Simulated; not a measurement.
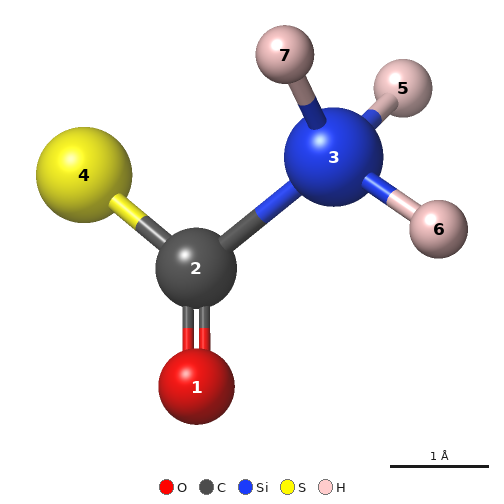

The view is orthographic, and the bar gives the scale. State: charge −1, singlet. The geometry was computed by an optimisation with PBE0-D4/def2-TZVPD. No frequency run is at hand to confirm it as a minimum.

Write Cartesian coordinates in Å in the frame of the picture: x to the right, y up, z towards the viewer, origin at the mean of the atomic positions.

```xyz
7
CH3OSSi
O   -0.82  -1.97  -0.15
C   -0.82  -0.76  -0.36
Si   0.58   0.38   0.28
S   -1.97   0.20  -1.20
H    1.29   1.08  -0.83
H    1.66  -0.36   1.04
H    0.08   1.43   1.22
```

Run time: the PBE0-D4/def2-TZVPD relaxation behind this (7 atoms in its input) took 43 s on 2 threads of Arm Neoverse V2. The host was shared with other jobs. The program was a development build.
